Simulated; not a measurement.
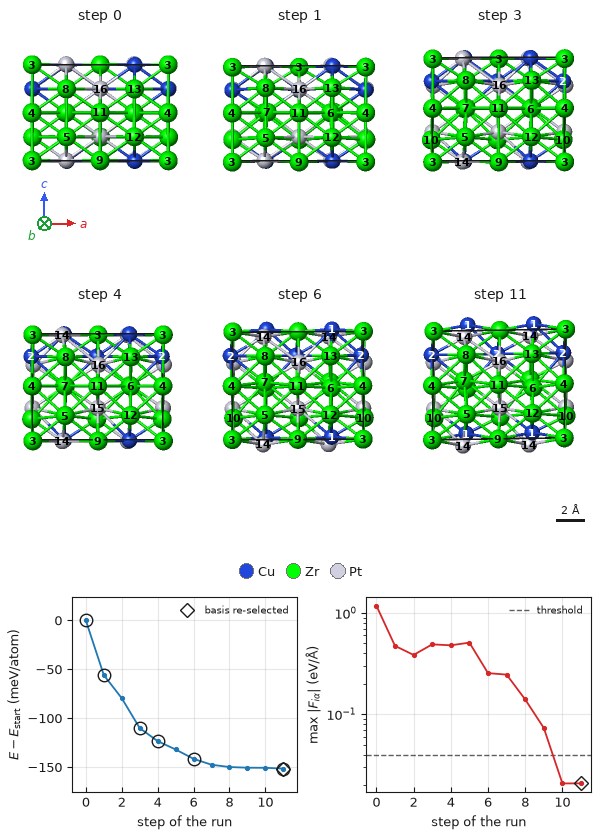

Frames of a relaxation of crystalline Zr$_{11}$Cu$_{2}$Pt$_{3}$ (a generated structure, set up in P1) (coarse preliminary run), marked on the history of the run. A ball-and-stick model of the larger cell on standard axes (2 times the calculation's cell), seen along the b axis.

Case: elements placed on the bcc lattice at random.

Theory: DFT PBE, scalar-relativistic, plane waves, PAW.

Input
```yaml
crystal:
  lattice:
    - [6.89783592, 0.0, 0.0]
    - [0.0, 6.89783592, 0.0]
    - [0.0, 0.0, 6.89783592]
  atoms:
    - { symbol: Cu, position: [0.9966944131, 0.5041343276, 0.002729735] }
    - { symbol: Cu, position: [0.7475716583, 0.7470824895, 0.2501594748] }
    - { symbol: Zr, position: [0.99912605, 0.0002718511, 0.9993196788] }
    - { symbol: Zr, position: [0.4962545127, 0.0004409831, 0.9947138342] }
    - { symbol: Zr, position: [0.2495086707, 0.253664135, 0.2530693989] }
    - { symbol: Zr, position: [0.4982648462, 0.4937100118, 0.9967608647] }
    - { symbol: Zr, position: [0.5005710557, 0.0006223611, 0.4973198781] }
    - { symbol: Zr, position: [0.7499938381, 0.2530073568, 0.2493879666] }
    - { symbol: Zr, position: [0.0061326199, 0.4966151662, 0.4998943263] }
    - { symbol: Zr, position: [0.2458695995, 0.7533453128, 0.2517413069] }
    - { symbol: Zr, position: [0.5028035875, 0.5003477583, 0.4976291019] }
    - { symbol: Zr, position: [0.2505907776, 0.7491854224, 0.7484172019] }
    - { symbol: Zr, position: [0.7455903948, 0.7523189069, 0.7524229668] }
    - { symbol: Pt, position: [0.0046805474, 0.000769706, 0.4965566001] }
    - { symbol: Pt, position: [0.2523902514, 0.2517234966, 0.7522721705] }
    - { symbol: Pt, position: [0.749520353, 0.2526391947, 0.7521749079] }
  symmetry: { detect: false }
basis:
  ecutwfc: 420
kpoints:
  mp_grid: { grid: [2, 2, 2], shift: [0.5, 0.5, 0.5] }
hamiltonian:
  xc: pbe
scf:
  occupations: { method: gaussian, width: 0.1 }
  lower_state_search: "off"
output:
  forces: true
  stress: true
  eigenvalues: true
relax:
  adjacent_minimum: "off"
  f_tol: 0.04
  max_steps: 50
  cell: { stress_tol: 0.3 }
```

Command:
```bash
dft run input.yaml --threads 4 --pin off --max-ram 9216MiB --backend cpu --events-out ev --progress --plain --runs-dir out
```

Describe the path.

The energy falls by 151 meV per atom in 10 accepted moves (11 points after the start). The largest force component goes from 1.2 to 0.021 eV/Å. The pressure goes from −4.57 to 0.04 GPa. The SCF was repeated once at an unchanged geometry on a basis and grid sized afresh for the cell, which shifted the energy by 0.8 meV per atom at most. The largest move relative to the cell is that of Zr3, 0.52 Å along −b. Largest moves by element: Zr 0.52 Å, Pt 0.51 Å, Cu 0.43 Å. The drawn cell changes as follows: a 9.755 → 9.461 Å (−3.0 %), b 9.755 → 8.702 Å (−10.8 %), c 6.898 → 7.786 Å (+12.9 %), β 90.0° → 88.3°; the volume changes by −2.4 %. Near-neighbour distances that change, for instance: Zr3–Zr9 4.857 → 3.307 Å, Zr8–Zr13 4.859 → 3.687 Å, Zr5–Zr12 4.877 → 3.729 Å, Cu1–Zr6 3.439 → 4.557 Å. New bonds form: Zr3–Zr9 (4.86 → 3.31 Å). Within 0.06 Å the space group is Cm at the start and Cm at the end; at a tighter tolerance small leftover displacements or strains of the cell lower it. Cost: 51 s on 4 threads of Intel(R) Xeon(R) 6975P-C (Granite Rapids) (shared host), peak memory 1.2 GiB. From step 0 to 1: Zr9 moves most (0.19 Å), volume −6.5 %, energy −55.8 meV per atom. From step 1 to 3: Zr4 moves most (0.22 Å), volume +5.1 %, energy −54.2 meV per atom. From step 3 to 4: Zr atoms move most (0.18 Å), energy −13.3 meV per atom. From step 4 to 6: Cu1 moves most (0.26 Å), volume −0.8 %, energy −18.1 meV per atom. From step 6 to 11: Cu1 moves most (0.23 Å), volume +0.2 %, energy −10.0 meV per atom.

```csv
step,"E − E(0), meV/atom","largest force component, eV/Å","pressure, GPa","volume, Å³/atom",note
0,0.00,1.1823,-4.57,20.513,
1,-55.80,0.4736,4.16,19.178,
2,-79.44,0.3853,-0.22,19.892,
3,-109.98,0.4899,-1.11,20.150,
4,-123.30,0.4797,-0.44,20.149,
5,-131.83,0.5098,1.19,19.858,
6,-141.39,0.2547,0.21,19.990,
7,-147.42,0.2462,0.14,19.989,
8,-149.76,0.1398,0.21,19.987,
9,-150.46,0.0732,-0.13,20.037,
10,-150.56,0.0207,-0.06,20.024,
11,-151.40,0.0208,0.04,20.024,"same geometry, new basis"
```

Limits of the set-up: the k-point mesh is coarse for a cell with partly filled bands.
